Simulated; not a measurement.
## Molecular dynamics, with input and output: SiH2OF2 (part 1 of 4)

The run: molecular dynamics of SiH2OF2. Method and program: RKS B3LYP/def2-SVP.

It belongs to a series of runs on one base structure; here: dynamics from the highest image of the converged band. Figures and captions count atoms from 1; the log counts them from 0 in places.

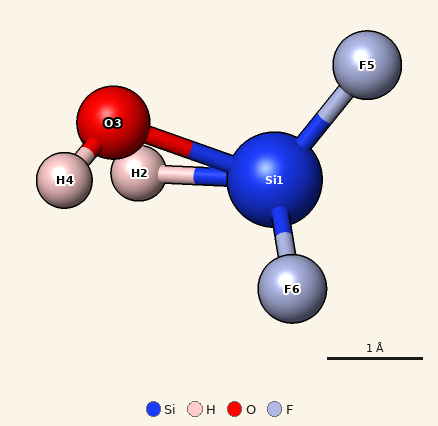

The input geometry (ball-and-stick view, seen at a tilt; atoms are numbered from 1 in the order of the input). Bond lengths as drawn: F–Si 1.62 to 1.63 Å, H–O 0.98 Å, H–Si 1.62 Å and O–Si 1.85 Å.

**Input**
```yaml
crystal:
  periodic: [false, false, false]
  atoms:
    - { symbol: Si, position_ang: [-0.213232, 0.054074, 0.293701] }
    - { symbol: H, position_ang: [0.852199, -0.057302, 1.511386] }
    - { symbol: O, position_ang: [1.626039, -0.027194, 0.444355] }
    - { symbol: H, position_ang: [2.008552, -0.904811, 0.247478] }
    - { symbol: F, position_ang: [-0.473187, 1.274249, -0.74352] }
    - { symbol: F, position_ang: [-0.490869, -1.291117, -0.585399] }
basis:
  gaussian: { orbitals: def2-SVP }
hamiltonian:
  xc: b3lyp
md:
  timestep: 0.5
  n_steps: 200
  ensemble: nve
  temperature: 100.0
  initial_velocities: maxwell_boltzmann
  seed: 4747
```

Launch command:
```bash
dft run input.yaml --threads 2 --pin off --max-ram 3072MiB --backend cpu --events-out ev --progress --plain --runs-dir out
```

**What the program printed**
```
Engine: dft, aarch64-unknown-linux-gnu
Functional definition: B3LYP
  parameter a0 = 0.2
  parameter ax = 0.72
  parameter ac = 0.81
  exchange = (1 - a0 - ax)*slater_x + ax*b88_x + a0*exact_x
  correlation = (1 - ac)*vwn_rpa_c + ac*lyp_c
697 factors; integrals over basis functions are off by at most 4.1e-4 eV
mean field evaluation 1: about -15377.9035 eV, gradient 6.1e1 eV
mean field evaluation 2: about -15358.8309 eV, gradient 1.2e2 eV
mean field evaluation 4: about -15384.0973 eV, gradient 6.5e0 eV
mean field evaluation 8: about -15384.1766 eV, gradient 1.1e-1 eV
mean field -15384.17661540 eV, -565.3580628464 hartree, gradient 2.1e-5 eV, S^2 0.000000; 0 other end points of the search recorded, 0 dependent functions left out
the calculation of the forces begins
reference -15384.17680492 eV, -565.3580698112 hartree; 21, 21 occupied and 49, 49 virtual orbitals, 697 factors
md step     0: t =     0.00 fs  T =   100.0 K  F+E_penalty+E_count = -15384.17661540 eV  E_kin = 0.051704 eV  conserved = -15384.12491140 eV  (25 SCF iters)
these checks for a lower state are left out or cut short: starts, cluster_reference, orbital_swaps, neighbouring_geometries, increment
697 factors; integrals over basis functions are off by at most 4.1e-4 eV
mean field evaluation 16: about -15384.1670 eV, gradient 6.1e-1 eV
mean field -15384.17449779 eV, -565.3579850259 hartree, gradient 6.0e-5 eV, S^2 0.000000; 0 other end points of the search recorded, 0 dependent functions left out
the calculation of the forces begins
reference -15384.17468759 eV, -565.3579920006 hartree; 21, 21 occupied and 49, 49 virtual orbitals, 697 factors
md step     1: t =     0.50 fs  T =    96.1 K  F+E_penalty+E_count = -15384.17449779 eV  E_kin = 0.049665 eV  conserved = -15384.12483295 eV  (26 SCF iters)
[... from here on the SCF iterations and repeated set-up lines of each step are left out, up to the last step ...]
md step     2: t =     1.00 fs  T =    86.0 K  F+E_penalty+E_count = -15384.16913928 eV  E_kin = 0.044456 eV  conserved = -15384.12468327 eV  (25 SCF iters)
md step     3: t =     1.50 fs  T =    74.1 K  F+E_penalty+E_count = -15384.16281847 eV  E_kin = 0.038291 eV  conserved = -15384.12452757 eV  (27 SCF iters)
md step     4: t =     2.00 fs  T =    64.9 K  F+E_penalty+E_count = -15384.15795195 eV  E_kin = 0.033531 eV  conserved = -15384.12442055 eV  (24 SCF iters)
md step     5: t =     2.50 fs  T =    61.6 K  F+E_penalty+E_count = -15384.15621831 eV  E_kin = 0.031825 eV  conserved = -15384.12439378 eV  (23 SCF iters)
md step     6: t =     3.00 fs  T =    65.0 K  F+E_penalty+E_count = -15384.15803983 eV  E_kin = 0.033587 eV  conserved = -15384.12445316 eV  (24 SCF iters)
md step     7: t =     3.50 fs  T =    73.3 K  F+E_penalty+E_count = -15384.16248596 eV  E_kin = 0.037907 eV  conserved = -15384.12457851 eV  (24 SCF iters)
md step     8: t =     4.00 fs  T =    82.9 K  F+E_penalty+E_count = -15384.16760914 eV  E_kin = 0.042885 eV  conserved = -15384.12472397 eV  (26 SCF iters)
md step     9: t =     4.50 fs  T =    89.7 K  F+E_penalty+E_count = -15384.17118618 eV  E_kin = 0.046360 eV  conserved = -15384.12482588 eV  (26 SCF iters)
md step    10: t =     5.00 fs  T =    90.7 K  F+E_penalty+E_count = -15384.17172263 eV  E_kin = 0.046899 eV  conserved = -15384.12482362 eV  (26 SCF iters)
md step    11: t =     5.50 fs  T =    86.4 K  F+E_penalty+E_count = -15384.16936816 eV  E_kin = 0.044672 eV  conserved = -15384.12469579 eV  (26 SCF iters)
md step    12: t =     6.00 fs  T =    80.7 K  F+E_penalty+E_count = -15384.16619434 eV  E_kin = 0.041704 eV  conserved = -15384.12449060 eV  (26 SCF iters)
md step    13: t =     6.50 fs  T =    79.5 K  F+E_penalty+E_count = -15384.16540722 eV  E_kin = 0.041091 eV  conserved = -15384.12431642 eV  (26 SCF iters)
md step    14: t =     7.00 fs  T =    87.8 K  F+E_penalty+E_count = -15384.16969361 eV  E_kin = 0.045419 eV  conserved = -15384.12427476 eV  (26 SCF iters)
md step    15: t =     7.50 fs  T =   107.0 K  F+E_penalty+E_count = -15384.17970700 eV  E_kin = 0.055325 eV  conserved = -15384.12438230 eV  (26 SCF iters)
md step    16: t =     8.00 fs  T =   134.0 K  F+E_penalty+E_count = -15384.19382469 eV  E_kin = 0.069269 eV  conserved = -15384.12455571 eV  (26 SCF iters)
md step    17: t =     8.50 fs  T =   163.9 K  F+E_penalty+E_count = -15384.20939372 eV  E_kin = 0.084718 eV  conserved = -15384.12467525 eV  (26 SCF iters)
md step    18: t =     9.00 fs  T =   193.2 K  F+E_penalty+E_count = -15384.22454743 eV  E_kin = 0.099883 eV  conserved = -15384.12466413 eV  (26 SCF iters)
md step    19: t =     9.50 fs  T =   222.2 K  F+E_penalty+E_count = -15384.23941743 eV  E_kin = 0.114898 eV  conserved = -15384.12451987 eV  (28 SCF iters)
md step    20: t =    10.00 fs  T =   255.2 K  F+E_penalty+E_count = -15384.25623058 eV  E_kin = 0.131937 eV  conserved = -15384.12429403 eV  (26 SCF iters)
md step    21: t =    10.50 fs  T =   298.8 K  F+E_penalty+E_count = -15384.27855005 eV  E_kin = 0.154495 eV  conserved = -15384.12405493 eV  (26 SCF iters)
md step    22: t =    11.00 fs  T =   360.4 K  F+E_penalty+E_count = -15384.31021608 eV  E_kin = 0.186356 eV  conserved = -15384.12386025 eV  (25 SCF iters)
md step    23: t =    11.50 fs  T =   446.2 K  F+E_penalty+E_count = -15384.35442596 eV  E_kin = 0.230681 eV  conserved = -15384.12374543 eV  (27 SCF iters)
md step    24: t =    12.00 fs  T =   559.8 K  F+E_penalty+E_count = -15384.41316716 eV  E_kin = 0.289447 eV  conserved = -15384.12372018 eV  (27 SCF iters)
md step    25: t =    12.50 fs  T =   702.7 K  F+E_penalty+E_count = -15384.48707660 eV  E_kin = 0.363310 eV  conserved = -15384.12376706 eV  (27 SCF iters)
md step    26: t =    13.00 fs  T =   874.0 K  F+E_penalty+E_count = -15384.57574951 eV  E_kin = 0.451908 eV  conserved = -15384.12384193 eV  (27 SCF iters)
md step    27: t =    13.50 fs  T =  1072.6 K  F+E_penalty+E_count = -15384.67847496 eV  E_kin = 0.554593 eV  conserved = -15384.12388184 eV  (25 SCF iters)
md step    28: t =    14.00 fs  T =  1298.5 K  F+E_penalty+E_count = -15384.79523231 eV  E_kin = 0.671399 eV  conserved = -15384.12383290 eV  (26 SCF iters)
md step    29: t =    14.50 fs  T =  1554.6 K  F+E_penalty+E_count = -15384.92750283 eV  E_kin = 0.803809 eV  conserved = -15384.12369373 eV  (26 SCF iters)
md step    30: t =    15.00 fs  T =  1846.4 K  F+E_penalty+E_count = -15385.07823037 eV  E_kin = 0.954679 eV  conserved = -15384.12355149 eV  (26 SCF iters)
md step    31: t =    15.50 fs  T =  2179.5 K  F+E_penalty+E_count = -15385.25044691 eV  E_kin = 1.126886 eV  conserved = -15384.12356120 eV  (26 SCF iters)
md step    32: t =    16.00 fs  T =  2555.1 K  F+E_penalty+E_count = -15385.44493472 eV  E_kin = 1.321079 eV  conserved = -15384.12385551 eV  (26 SCF iters)
md step    33: t =    16.50 fs  T =  2966.6 K  F+E_penalty+E_count = -15385.65828446 eV  E_kin = 1.533837 eV  conserved = -15384.12444751 eV  (24 SCF iters)
md step    34: t =    17.00 fs  T =  3399.2 K  F+E_penalty+E_count = -15385.88272661 eV  E_kin = 1.757502 eV  conserved = -15384.12522465 eV  (24 SCF iters)
md step    35: t =    17.50 fs  T =  3833.0 K  F+E_penalty+E_count = -15386.10783228 eV  E_kin = 1.981802 eV  conserved = -15384.12602979 eV  (24 SCF iters)
md step    36: t =    18.00 fs  T =  4247.5 K  F+E_penalty+E_count = -15386.32289376 eV  E_kin = 2.196149 eV  conserved = -15384.12674429 eV  (24 SCF iters)
md step    37: t =    18.50 fs  T =  4625.2 K  F+E_penalty+E_count = -15386.51870709 eV  E_kin = 2.391388 eV  conserved = -15384.12731917 eV  (24 SCF iters)
md step    38: t =    19.00 fs  T =  4952.3 K  F+E_penalty+E_count = -15386.68827863 eV  E_kin = 2.560525 eV  conserved = -15384.12775374 eV  (24 SCF iters)
md step    39: t =    19.50 fs  T =  5219.5 K  F+E_penalty+E_count = -15386.82673764 eV  E_kin = 2.698674 eV  conserved = -15384.12806367 eV  (24 SCF iters)
md step    40: t =    20.00 fs  T =  5420.6 K  F+E_penalty+E_count = -15386.93093781 eV  E_kin = 2.802667 eV  conserved = -15384.12827087 eV  (24 SCF iters)
md step    41: t =    20.50 fs  T =  5552.0 K  F+E_penalty+E_count = -15386.99900916 eV  E_kin = 2.870617 eV  conserved = -15384.12839217 eV  (24 SCF iters)
md step    42: t =    21.00 fs  T =  5611.9 K  F+E_penalty+E_count = -15387.03002350 eV  E_kin = 2.901587 eV  conserved = -15384.12843670 eV  (24 SCF iters)
md step    43: t =    21.50 fs  T =  5600.1 K  F+E_penalty+E_count = -15387.02388131 eV  E_kin = 2.895486 eV  conserved = -15384.12839512 eV  (24 SCF iters)
md step    44: t =    22.00 fs  T =  5518.5 K  F+E_penalty+E_count = -15386.98152987 eV  E_kin = 2.853291 eV  conserved = -15384.12823860 eV  (24 SCF iters)
md step    45: t =    22.50 fs  T =  5372.1 K  F+E_penalty+E_count = -15386.90550458 eV  E_kin = 2.777572 eV  conserved = -15384.12793214 eV  (24 SCF iters)
md step    46: t =    23.00 fs  T =  5169.9 K  F+E_penalty+E_count = -15386.80052402 eV  E_kin = 2.673052 eV  conserved = -15384.12747216 eV  (24 SCF iters)
md step    47: t =    23.50 fs  T =  4925.4 K  F+E_penalty+E_count = -15386.67355384 eV  E_kin = 2.546630 eV  conserved = -15384.12692385 eV  (23 SCF iters)
md step    48: t =    24.00 fs  T =  4654.1 K  F+E_penalty+E_count = -15386.53279677 eV  E_kin = 2.406378 eV  conserved = -15384.12641878 eV  (23 SCF iters)
md step    49: t =    24.50 fs  T =  4370.4 K  F+E_penalty+E_count = -15386.38573030 eV  E_kin = 2.259651 eV  conserved = -15384.12607955 eV  (24 SCF iters)
md step    50: t =    25.00 fs  T =  4083.6 K  F+E_penalty+E_count = -15386.23729871 eV  E_kin = 2.111368 eV  conserved = -15384.12593041 eV  (24 SCF iters)
md step    51: t =    25.50 fs  T =  3797.9 K  F+E_penalty+E_count = -15386.08956720 eV  E_kin = 1.963688 eV  conserved = -15384.12587910 eV  (24 SCF iters)
md step    52: t =    26.00 fs  T =  3514.8 K  F+E_penalty+E_count = -15385.94309794 eV  E_kin = 1.817305 eV  conserved = -15384.12579311 eV  (24 SCF iters)
md step    53: t =    26.50 fs  T =  3236.4 K  F+E_penalty+E_count = -15385.79895523 eV  E_kin = 1.673362 eV  conserved = -15384.12559306 eV  (24 SCF iters)
md step    54: t =    27.00 fs  T =  2968.2 K  F+E_penalty+E_count = -15385.65995332 eV  E_kin = 1.534665 eV  conserved = -15384.12528818 eV  (24 SCF iters)
md step    55: t =    27.50 fs  T =  2718.6 K  F+E_penalty+E_count = -15385.53056871 eV  E_kin = 1.405618 eV  conserved = -15384.12495061 eV  (24 SCF iters)
md step    56: t =    28.00 fs  T =  2497.3 K  F+E_penalty+E_count = -15385.41585908 eV  E_kin = 1.291190 eV  conserved = -15384.12466919 eV  (24 SCF iters)
md step    57: t =    28.50 fs  T =  2312.3 K  F+E_penalty+E_count = -15385.32007468 eV  E_kin = 1.195557 eV  conserved = -15384.12451767 eV  (24 SCF iters)
md step    58: t =    29.00 fs  T =  2168.0 K  F+E_penalty+E_count = -15385.24549226 eV  E_kin = 1.120954 eV  conserved = -15384.12453821 eV  (24 SCF iters)
md step    59: t =    29.50 fs  T =  2063.7 K  F+E_penalty+E_count = -15385.19175159 eV  E_kin = 1.067016 eV  conserved = -15384.12473608 eV  (24 SCF iters)
md step    60: t =    30.00 fs  T =  1993.5 K  F+E_penalty+E_count = -15385.15579394 eV  E_kin = 1.030714 eV  conserved = -15384.12508012 eV  (24 SCF iters)
md step    61: t =    30.50 fs  T =  1947.4 K  F+E_penalty+E_count = -15385.13240204 eV  E_kin = 1.006893 eV  conserved = -15384.12550868 eV  (24 SCF iters)
md step    62: t =    31.00 fs  T =  1913.3 K  F+E_penalty+E_count = -15385.11522585 eV  E_kin = 0.989276 eV  conserved = -15384.12594954 eV  (24 SCF iters)
md step    63: t =    31.50 fs  T =  1879.2 K  F+E_penalty+E_count = -15385.09795940 eV  E_kin = 0.971605 eV  conserved = -15384.12635418 eV  (24 SCF iters)
md step    64: t =    32.00 fs  T =  1834.3 K  F+E_penalty+E_count = -15385.07513199 eV  E_kin = 0.948404 eV  conserved = -15384.12672834 eV  (24 SCF iters)
md step    65: t =    32.50 fs  T =  1769.7 K  F+E_penalty+E_count = -15385.04209655 eV  E_kin = 0.914983 eV  conserved = -15384.12711381 eV  (24 SCF iters)
md step    66: t =    33.00 fs  T =  1677.0 K  F+E_penalty+E_count = -15384.99454766 eV  E_kin = 0.867055 eV  conserved = -15384.12749251 eV  (25 SCF iters)
md step    67: t =    33.50 fs  T =  1549.7 K  F+E_penalty+E_count = -15384.92895417 eV  E_kin = 0.801276 eV  conserved = -15384.12767793 eV  (24 SCF iters)
md step    68: t =    34.00 fs  T =  1388.9 K  F+E_penalty+E_count = -15384.84541960 eV  E_kin = 0.718102 eV  conserved = -15384.12731716 eV  (25 SCF iters)
md step    69: t =    34.50 fs  T =  1212.0 K  F+E_penalty+E_count = -15384.75274943 eV  E_kin = 0.626653 eV  conserved = -15384.12609606 eV  (24 SCF iters)
md step    70: t =    35.00 fs  T =  1060.8 K  F+E_penalty+E_count = -15384.67256981 eV  E_kin = 0.548493 eV  conserved = -15384.12407667 eV  (25 SCF iters)
md step    71: t =    35.50 fs  T =   997.4 K  F+E_penalty+E_count = -15384.63763018 eV  E_kin = 0.515705 eV  conserved = -15384.12192528 eV  (24 SCF iters)
md step    72: t =    36.00 fs  T =  1084.3 K  F+E_penalty+E_count = -15384.68134202 eV  E_kin = 0.560617 eV  conserved = -15384.12072476 eV  (25 SCF iters)
md step    73: t =    36.50 fs  T =  1354.8 K  F+E_penalty+E_count = -15384.82177265 eV  E_kin = 0.700473 eV  conserved = -15384.12129950 eV  (24 SCF iters)
md step    74: t =    37.00 fs  T =  1791.6 K  F+E_penalty+E_count = -15385.04986982 eV  E_kin = 0.926303 eV  conserved = -15384.12356658 eV  (24 SCF iters)
md step    75: t =    37.50 fs  T =  2329.3 K  F+E_penalty+E_count = -15385.33090777 eV  E_kin = 1.204334 eV  conserved = -15384.12657342 eV  (24 SCF iters)
md step    76: t =    38.00 fs  T =  2880.3 K  F+E_penalty+E_count = -15385.61842480 eV  E_kin = 1.489235 eV  conserved = -15384.12918968 eV  (24 SCF iters)
md step    77: t =    38.50 fs  T =  3365.6 K  F+E_penalty+E_count = -15385.87089456 eV  E_kin = 1.740141 eV  conserved = -15384.13075364 eV  (24 SCF iters)
md step    78: t =    39.00 fs  T =  3734.2 K  F+E_penalty+E_count = -15386.06193773 eV  E_kin = 1.930750 eV  conserved = -15384.13118747 eV  (24 SCF iters)
md step    79: t =    39.50 fs  T =  3967.4 K  F+E_penalty+E_count = -15386.18206255 eV  E_kin = 2.051305 eV  conserved = -15384.13075737 eV  (25 SCF iters)
md step    80: t =    40.00 fs  T =  4071.9 K  F+E_penalty+E_count = -15386.23515565 eV  E_kin = 2.105347 eV  conserved = -15384.12980888 eV  (25 SCF iters)
md step    81: t =    40.50 fs  T =  4070.9 K  F+E_penalty+E_count = -15386.23348211 eV  E_kin = 2.104835 eV  conserved = -15384.12864719 eV  (24 SCF iters)
md step    82: t =    41.00 fs  T =  3994.9 K  F+E_penalty+E_count = -15386.19304676 eV  E_kin = 2.065521 eV  conserved = -15384.12752603 eV  (24 SCF iters)
md step    83: t =    41.50 fs  T =  3874.0 K  F+E_penalty+E_count = -15386.12962948 eV  E_kin = 2.002989 eV  conserved = -15384.12664094 eV  (25 SCF iters)
md step    84: t =    42.00 fs  T =  3732.1 K  F+E_penalty+E_count = -15386.05573758 eV  E_kin = 1.929658 eV  conserved = -15384.12607996 eV  (24 SCF iters)
md step    85: t =    42.50 fs  T =  3584.7 K  F+E_penalty+E_count = -15385.97920526 eV  E_kin = 1.853412 eV  conserved = -15384.12579316 eV  (24 SCF iters)
md step    86: t =    43.00 fs  T =  3439.2 K  F+E_penalty+E_count = -15385.90385586 eV  E_kin = 1.778215 eV  conserved = -15384.12564103 eV  (25 SCF iters)
md step    87: t =    43.50 fs  T =  3299.7 K  F+E_penalty+E_count = -15385.83155039 eV  E_kin = 1.706062 eV  conserved = -15384.12548837 eV  (25 SCF iters)
md step    88: t =    44.00 fs  T =  3169.9 K  F+E_penalty+E_count = -15385.76422203 eV  E_kin = 1.638948 eV  conserved = -15384.12527372 eV  (24 SCF iters)
md step    89: t =    44.50 fs  T =  3055.5 K  F+E_penalty+E_count = -15385.70484367 eV  E_kin = 1.579831 eV  conserved = -15384.12501222 eV  (25 SCF iters)
md step    90: t =    45.00 fs  T =  2963.9 K  F+E_penalty+E_count = -15385.65722695 eV  E_kin = 1.532467 eV  conserved = -15384.12475995 eV  (25 SCF iters)
md step    91: t =    45.50 fs  T =  2902.3 K  F+E_penalty+E_count = -15385.62516788 eV  E_kin = 1.500594 eV  conserved = -15384.12457356 eV  (25 SCF iters)
md step    92: t =    46.00 fs  T =  2876.1 K  F+E_penalty+E_count = -15385.61152940 eV  E_kin = 1.487038 eV  conserved = -15384.12449169 eV  (25 SCF iters)
md step    93: t =    46.50 fs  T =  2887.7 K  F+E_penalty+E_count = -15385.61760642 eV  E_kin = 1.493079 eV  conserved = -15384.12452720 eV  (24 SCF iters)
md step    94: t =    47.00 fs  T =  2936.4 K  F+E_penalty+E_count = -15385.64291412 eV  E_kin = 1.518249 eV  conserved = -15384.12466552 eV  (24 SCF iters)
md step    95: t =    47.50 fs  T =  3018.3 K  F+E_penalty+E_count = -15385.68542764 eV  E_kin = 1.560561 eV  conserved = -15384.12486648 eV  (25 SCF iters)
md step    96: t =    48.00 fs  T =  3127.7 K  F+E_penalty+E_count = -15385.74223767 eV  E_kin = 1.617165 eV  conserved = -15384.12507283 eV  (25 SCF iters)
md step    97: t =    48.50 fs  T =  3259.4 K  F+E_penalty+E_count = -15385.81047083 eV  E_kin = 1.685241 eV  conserved = -15384.12523016 eV  (28 SCF iters)
md step    98: t =    49.00 fs  T =  3409.4 K  F+E_penalty+E_count = -15385.88811297 eV  E_kin = 1.762786 eV  conserved = -15384.12532734 eV  (28 SCF iters)
md step    99: t =    49.50 fs  T =  3575.6 K  F+E_penalty+E_count = -15385.97413693 eV  E_kin = 1.848704 eV  conserved = -15384.12543318 eV  (25 SCF iters)
md step   100: t =    50.00 fs  T =  3755.5 K  F+E_penalty+E_count = -15386.06741846 eV  E_kin = 1.941725 eV  conserved = -15384.12569308 eV  (25 SCF iters)
md step   101: t =    50.50 fs  T =  3942.2 K  F+E_penalty+E_count = -15386.16454941 eV  E_kin = 2.038291 eV  conserved = -15384.12625817 eV  (24 SCF iters)
md step   102: t =    51.00 fs  T =  4120.4 K  F+E_penalty+E_count = -15386.25760468 eV  E_kin = 2.130412 eV  conserved = -15384.12719274 eV  (25 SCF iters)
md step   103: t =    51.50 fs  T =  4264.3 K  F+E_penalty+E_count = -15386.33325099 eV  E_kin = 2.204825 eV  conserved = -15384.12842629 eV  (26 SCF iters)
md step   104: t =    52.00 fs  T =  4340.3 K  F+E_penalty+E_count = -15386.37389402 eV  E_kin = 2.244123 eV  conserved = -15384.12977142 eV  (25 SCF iters)
md step   105: t =    52.50 fs  T =  4312.3 K  F+E_penalty+E_count = -15386.36059575 eV  E_kin = 2.229642 eV  conserved = -15384.13095394 eV  (24 SCF iters)
md step   106: t =    53.00 fs  T =  4150.0 K  F+E_penalty+E_count = -15386.27732448 eV  E_kin = 2.145727 eV  conserved = -15384.13159706 eV  (24 SCF iters)
md step   107: t =    53.50 fs  T =  3839.8 K  F+E_penalty+E_count = -15386.11657857 eV  E_kin = 1.985335 eV  conserved = -15384.13124368 eV  (24 SCF iters)
```

The B3LYP/def2-SVP dynamics run behind this (6 atoms in its input) needed 2.9 min on 2 threads of Arm Neoverse V2, with a peak memory of 0.12 GiB. The host was shared, so the time is rough. The program was a development build.
